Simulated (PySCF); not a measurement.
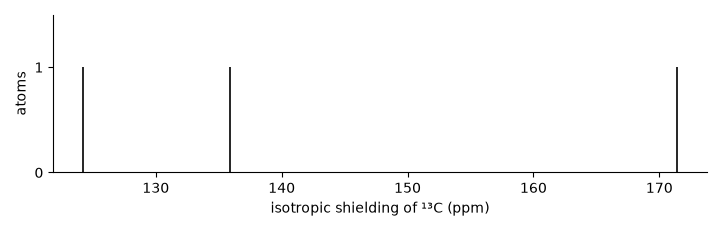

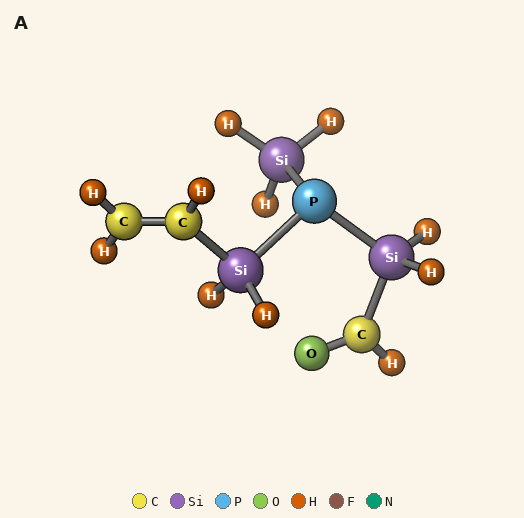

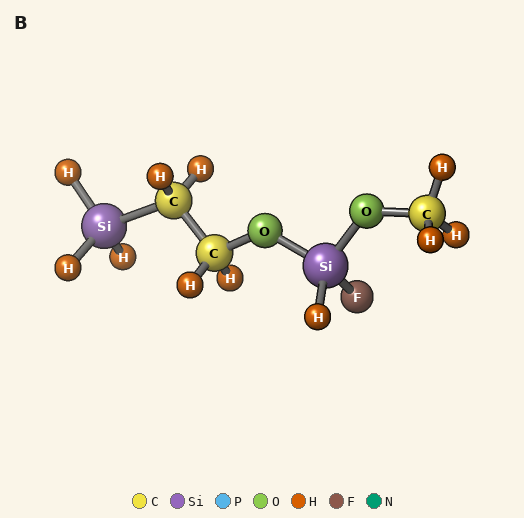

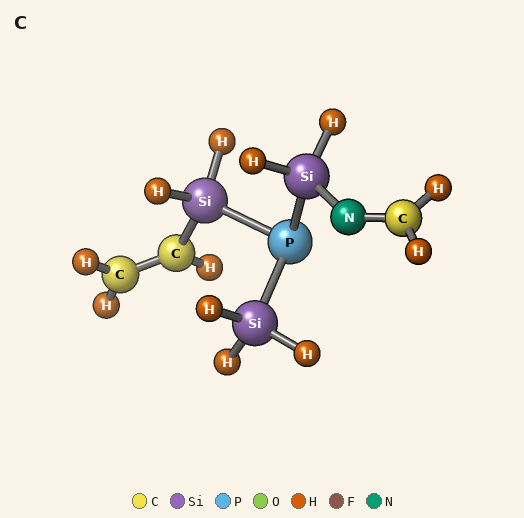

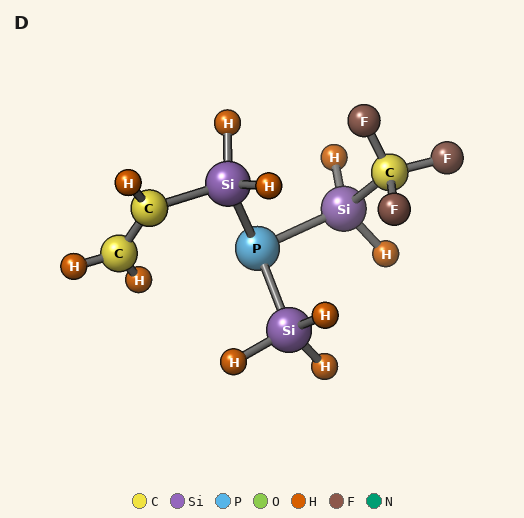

The sticks are computed shieldings of one of the molecules, for one fixed geometry (GFN2-xTB) with near-equal lines merged to their mean. Low shielding means a high chemical shift. Method: GIAO PBE0/pcSseg-1 NMR shielding, non-relativistic, gas phase (PySCF 2.14.0).

### Match the spectrum to a structure.

B, `CO[Si@H](F)OCC[SiH3]`. Its 3 C atoms give lines at 124.2, 135.9, 171.4 ppm.

The geometry is semi-empirical. Around P, Si such bond lengths and angles can be off by a tenth of an ångström or more and by several degrees, and values that hang on the shape move with them.

Cost: 4 timed runs behind this (PBE0/pcSseg-1 NMR shielding; inputs of 19 to 20 atoms) took 32 to 52 s of wall time each, on one thread of Arm Neoverse V1 or Arm Neoverse V2. The hosts were shared, so the times are rough.
